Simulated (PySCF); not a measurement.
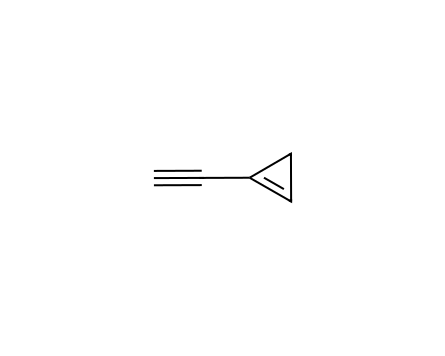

(Drawn from a calculation with PySCF.)

A structural formula.

> Transcribe the drawing into SMILES.

C#CC1=CC1

> Give the formula, hydrogens included.

C5H4.

> An optimisation with PBE0-D3(BJ)/def2-SVP gave a structure of which point group?

Cs.

Timing: the PBE0-D3(BJ)/def2-SVP geometry optimisation behind this (9 atoms in its input) needed 15 s of wall time on one thread of Arm Neoverse V1, with a peak memory of 0.36 GiB. The host was shared with other jobs.
